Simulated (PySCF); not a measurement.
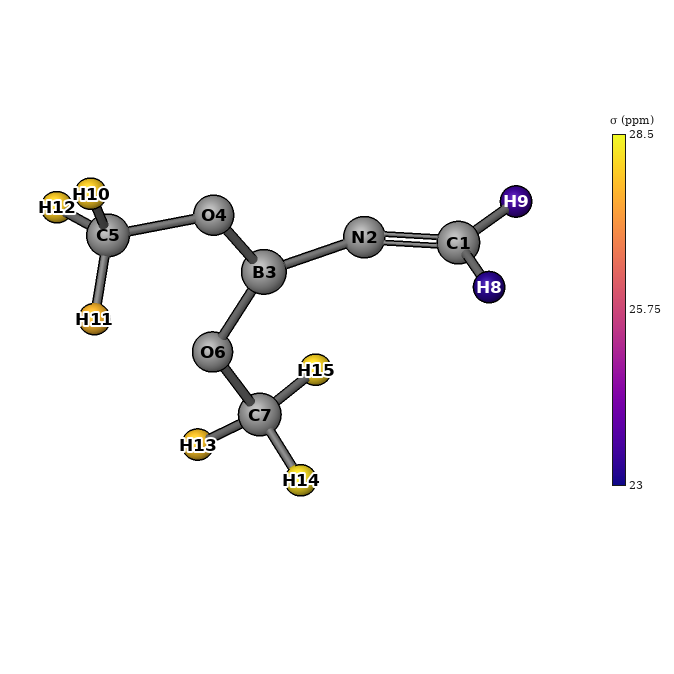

Atoms are coloured by their isotropic NMR shieldings (H only, the others grey). Computed geometry: GFN2-xTB optimisation. No frequency run is at hand to confirm it as a minimum. Properties computed with GIAO PBE0/pcSseg-1 NMR shielding, non-relativistic, gas phase (PySCF 2.14.0).

List the isotropic NMR shieldings of the H atoms.

| atom | σ (ppm) |
| --- | --- |
| H8 | 23.26 |
| H9 | 23.52 |
| H10 | 27.93 |
| H11 | 27.64 |
| H12 | 27.92 |
| H13 | 27.82 |
| H14 | 28.14 |
| H15 | 28.04 |

The geometry is semi-empirical. Around B such bond lengths and angles can be off by a tenth of an ångström or more and by several degrees, and values that hang on the shape move with them.

The PBE0/pcSseg-1 NMR shielding run behind this (15 atoms in its input) took 38 s of wall time on one thread of AMD EPYC 7R43, with a peak memory of 0.73 GiB. The host was shared with other jobs, which can slow a run.
